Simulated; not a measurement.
# AlGaAs₂: single-point calculation

- system: AlGaAs₂ (R3m, 4 atoms in the cell)
- method: DFT, PBE0, plane waves, PAW

The structure was built on a prototype by a generator; it need not be a known phase. The run did not end well. The geometry comes from this level: r2SCAN. Figures and captions count atoms from 1; the log counts them from 0 in places.

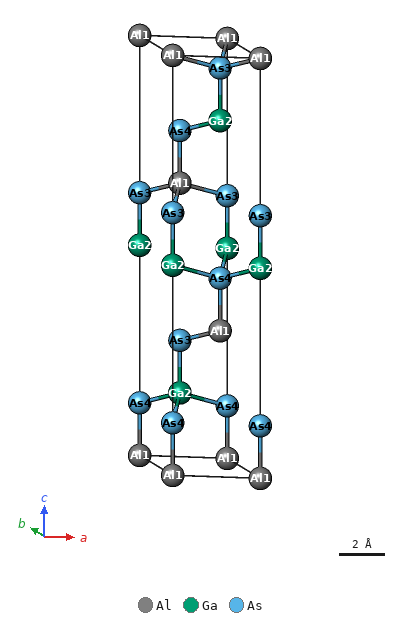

Figure 1. The structure as given in the input (ball-and-stick view of the cell 3 times as large as that of the calculation, set on its symmetry axes, seen slightly off an axis; atoms are numbered from 1 in the order of the input). An atom can appear more than once, as a periodic image. Near neighbours in the periodic cell (some may lie outside the picture): Al has 4 As at 2.45 to 2.46 Å; Ga has 4 As at 2.46 Å; As has 3 Al at 2.45 Å and 1 Ga at 2.46 Å; As has 1 Al at 2.46 Å and 3 Ga at 2.46 Å.

### Input file
```yaml
crystal:
  lattice:
    - [2.0066904824, 1.1585632902, 6.5457006043]
    - [-2.0066904824, 1.1585632902, 6.5457006043]
    - [0.0, -2.3171265804, 6.5457006043]
  atoms:
    - { symbol: Al, position: [1.0003262827, 0.0003262827, 0.0003262827] }
    - { symbol: Ga, position: [0.4998281801, 0.4998281801, 0.4998281801] }
    - { symbol: As, position: [0.3747295486, 0.3747295486, 0.3747295486] }
    - { symbol: As, position: [0.8751159884, 0.8751159884, 0.8751159884] }
kpoints:
  mp_grid: { grid: [6, 6, 6] }
  band_path:
    path:
      - [0.0, 0.0, 0.0]
      - [-0.5, -0.5, -0.5]
      - [-0.5, -0.1875517395, -0.8124482605]
      - [-0.1875517395, 0.1875517395, -0.5]
      - [0.0, 0.0, -0.5]
      - [0.0, 0.3437758697, -0.3437758697]
      - [-0.3437758697, 0.0, -0.6562241303]
      - [-0.5, 0.0, -0.5]
    npoints: 1
hamiltonian:
  xc: pbe0
scf:
  occupations: { method: fixed }
  n_extra_bands: 5
output:
  forces: true
  stress: true
  eigenvalues: true
```

Hardware: 2 threads of Arm Neoverse V1, 24 GiB of memory available, shared host.

Launched with:
```bash
dft run input.yaml --threads 2 --pin off --max-ram 2211MiB --backend cpu --events-out ev --progress --plain --runs-dir out
```

### What the program printed
```
Warning: output.stress: scf.convergence.dr2_threshold = 1e-7 eV (the SCF's general default) is looser than the 4e-10 eV advised for a printed stress (1e-10 eV for each atom of the cell: 4). What an SCF threshold leaves in a stress goes as its square root, and in the free energy as the threshold itself, and one threshold admits the most on a small cell: of the crystals measured, under no hybrid functional and no lock of the moments, on runs that ended without the residual-converged pass, on stresses that held no estimate of that error, the worst erred by over 100 MPa in a component at 1e-7 eV an atom and by under 5 at 1e-10. Set scf.convergence.dr2_threshold to 4e-10 eV or tighter. The threshold is an SCF's pass mark: one that does not reach it within its budget of iterations ends unconverged, or closes short of it on a stop that the run arms, and scf.convergence.dr2_threshold's page says what that costs each kind of run
Warning: output.stress: scf.exx.energy_threshold = 1e-6 eV is looser than the 4e-8 eV advised for a stress under a hybrid functional (1e-8 eV for each atom of the cell: 4). Every SCF of the exchange loop can meet its threshold on dr2 while the loop round them stops early: no threshold on dr2 bounds what that leaves in the stress. Set scf.exx.energy_threshold to 4e-8 eV or tighter. The threshold is the loop's pass mark: a loop that does not reach it within its budget of cycles ends unconverged, and scf.exx.energy_threshold's page has the law
basis.fft_grid_basis auto: the FFT boxes are laid along the combinations [[1, 0, -1], [0, 1, -1], [0, 0, 1]] of the cell's own vectors, 4.013, 4.013 and 6.944 Å long. The dense box has 27×27×48 points. Along the cell's own vectors, as sized, it would have 48×48×48, 3.16 times as many. Of the 6 symmetry operations that the crystal satisfies within crystal.symmetry.tolerance (time reversal apart; of a slab, those that keep its plane) the dense box along the cell's own vectors carries 6, and the one as laid loses 4 of those. basis.fft_grid_basis: typed keeps the cell's own vectors: state it where this run's energies or levels are differenced outside the engine with another run's, or held beside a run that keeps those vectors.
scf.n_extra_bands = 5 over 23 filled bands (N_el = 46.0): the run solves 28 bands
Engine: dft, aarch64-unknown-linux-gnu
Pseudopotentials: kind: paw
Pseudopotential: Al, paw, valence charge 3, recommended cutoff 420 eV (normal), Al.paw
Pseudopotential: Ga, paw, valence charge 13, recommended cutoff 420 eV (normal), Ga.paw
Pseudopotential: As, paw, valence charge 15, recommended cutoff 420 eV (normal), As.paw
Functional definition: PBE0
  parameter a = 0.25
  parameter kappa = 0.804
  parameter beta = 0.06672455060314922
  exchange = (1 - a)*pbe_x(kappa = kappa, mu = beta*pi^2/3) + a*exact_x
  correlation = pbe_c(beta = beta)
davidson cushion auto → on  (no smearing: the cushion is to keep the highest requested band from converging to the state above it; pin scf.eigensolver.cushion to override)
Crystal: 4 atoms, lattice volume = 91.308 Å³
Basis set: ecut = 420 eV, 1779 PW (Γ), FFT grids on a1−a3, a2−a3, a3, exchange–correlation on 54×54×96 points (8 copies of the dense FFT grid, shifted against one another)
Bands: 28, of which v1, the nominal top of the filled ones, is band 23 counted from 1 (22 counted from 0)
Symmetry: 6 space group operations
Space group: R3m (ITA 160), of the structure as read, at distance tolerance 4.5e-5 Å
k-points: 32 of 216 (time reversal used)
Non-local potential: Al, projectors of the file, l = 0: 2, l = 1: 2, l = 2: 1
Non-local potential: Ga, projectors of the file, l = 0: 2, l = 1: 2, l = 2: 3, l = 3: 1
Non-local potential: As, projectors of the file, l = 0: 2, l = 1: 2, l = 2: 3, l = 3: 1
PAW form: soft (Blöchl's): semilocal exchange-correlation on the pseudo side does not see the compensation charge
PAW frozen core: Al, regenerated for the run's functional, and the local potential with it (the file was generated under x = pbe(κ = 0.804, μ = 0.2195149727645171), c = pbe(β = 0.06672455060314922))
PAW frozen core: Ga, regenerated for the run's functional, and the local potential with it (the file was generated under x = pbe(κ = 0.804, μ = 0.2195149727645171), c = pbe(β = 0.06672455060314922))
PAW frozen core: As, regenerated for the run's functional, and the local potential with it (the file was generated under x = pbe(κ = 0.804, μ = 0.2195149727645171), c = pbe(β = 0.06672455060314922))
PAW one-centre angular grid: Al, 110 points (default); XC on 64 Gauss nodes
PAW one-centre angular grid: Ga, 590 points (default); XC on 64 Gauss nodes
PAW one-centre angular grid: As, 590 points (default); XC on 64 Gauss nodes
Initial density: superposition of atomic densities (neutral atoms: chi_scale 0, normalization atom), corrected by the library's trained network
Initial wavefunctions: pseudopotential atomic-orbital guess
Functional: x = pbe(κ = 0.804, μ = 0.2195149727645171), c = pbe(β = 0.06672455060314922), warm-up for x = 0.75 pbe(κ = 0.804, μ = 0.2195149727645171) + 0.25 exact, c = pbe(β = 0.06672455060314922)
SCF iter   1: F=—  HF=-14034.425307 eV  |F-HF|=—  |Δ(HF+E_count)|=         —  Δρ=1.56e-3  dr2=4.99e-3  ethr=1.77e-3  ⟨swp⟩=7.3  Hψ=3820  notcnv=0
preconditioner: auto → none  [insulator: Δε(μ)=0.862 eV  Ē_g=12.550 eV  n_scr=28 (ndim 8)  ℏωp=19.8 eV  f_vac=0.039]
SCF iter   2: F=—  HF=-14034.424515 eV  |F-HF|=—  |Δ(HF+E_count)|=   7.92e-4  Δρ=5.84e-4  dr2=5.87e-4  ethr=1.09e-5  ⟨swp⟩=5.0  Hψ=2984  notcnv=0  defer=3
SCF iter   3: F=—  HF=-14034.424451 eV  |F-HF|=—  |Δ(HF+E_count)|=   6.38e-5  Δρ=2.95e-4  dr2=1.53e-4  ethr=1.28e-6  ⟨swp⟩=3.8  Hψ=2505  notcnv=0
SCF iter   4: F=-14034.424446 eV  HF=-14034.424470 eV  |F-HF|=2.38e-5  |Δ(HF+E_count)|=   1.87e-5  Δρ=1.52e-4  dr2=5.05e-5  ethr=3.33e-7  ⟨swp⟩=3.8  Hψ=2315  notcnv=0
SCF 1 stopped early in 4 iterations: F = -14034.424446 eV  dr2 = 5.05e-5
  greatest PAW one-centre occupation: 0.999 electrons in one spin orbital (limit 2), on the As atom at site 3 (counted from 0), in its partial waves of l = 2
Initial density: handed on by an earlier stage of this run
Initial wavefunctions: those handed on with the density
Functional: x = 0.75 pbe(κ = 0.804, μ = 0.2195149727645171) + 0.25 exact, c = pbe(β = 0.06672455060314922)
Frozen-core exchange: fock
SCF iter   1: F=—  HF=-14038.042840 eV  |F-HF|=—  |Δ(HF+E_count)|=         —  Δρ=9.06e-3  dr2=3.04e-2  ethr=1.10e-6  ⟨swp⟩=7.6  Hψ=4982  notcnv=0
preconditioner: auto → none  [insulator: Δε(μ)=2.179 eV  Ē_g=15.490 eV  n_scr=28 (ndim 8)  ℏωp=19.8 eV  f_vac=0.034]
SCF iter   2: F=—  HF=-14038.020257 eV  |F-HF|=—  |Δ(HF+E_count)|=   2.26e-2  Δρ=2.46e-3  dr2=4.56e-3  ethr=1.10e-6  ⟨swp⟩=4.3  Hψ=3786  notcnv=0
SCF iter   3: F=—  HF=-14038.039476 eV  |F-HF|=—  |Δ(HF+E_count)|=   1.92e-2  Δρ=2.50e-3  dr2=2.05e-3  ethr=1.10e-6  ⟨swp⟩=4.0  Hψ=3745  notcnv=0
SCF iter   4: F=—  HF=-14038.039162 eV  |F-HF|=—  |Δ(HF+E_count)|=   3.13e-4  Δρ=8.66e-4  dr2=3.65e-4  ethr=1.10e-6  ⟨swp⟩=3.0  Hψ=2664  notcnv=0
SCF iter   5: F=—  HF=-14038.039179 eV  |F-HF|=—  |Δ(HF+E_count)|=   1.71e-5  Δρ=9.56e-5  dr2=1.32e-4  ethr=4.85e-7  ⟨swp⟩=3.0  Hψ=2180  notcnv=0
SCF iter   6: F=—  HF=-14038.039739 eV  |F-HF|=—  |Δ(HF+E_count)|=   5.60e-4  Δρ=2.16e-4  dr2=3.25e-5  ethr=1.19e-7  ⟨swp⟩=4.0  Hψ=2923  notcnv=0
iter 7 solved again at ethr=1.81e-9 eV; its pass at ethr=6.34e-8 eV (dr2=8.30e-7 eV) is discarded
SCF iter   7: F=-14038.039727 eV  HF=-14038.039728 eV  |F-HF|=7.94e-7  |Δ(HF+E_count)|=   1.18e-5  Δρ=2.67e-5  dr2=4.17e-6  ethr=1.81e-9  ⟨swp⟩=4.0  Hψ=4910  notcnv=0
SCF 2 stopped early in 7 iterations: F = -14038.039727 eV  dr2 = 4.17e-6
  Residual-converged pass: ⟨swp⟩=3.0  Hψ=2399  notcnv=0  max |occ|·‖R‖ = 5.5e-6 eV (tolerance 6.7e-6 eV)  dr2=4.16e-6  dr2_onsite=1.06e-7  max |Δocc| = 0.0e0
```

### Outcome

- outcome: stopped at the time limit
- space group (tolerance 0.01 Å): R3m (160)
- wall time: 21 min (CPU time 41 min)
- peak memory: 2 GiB

### What went wrong

The run was cut off by its time limit, so the output is incomplete. The program warns: the exchange loop's threshold is looser than advised for the stress; the SCF threshold is looser than advised for the printed stress.
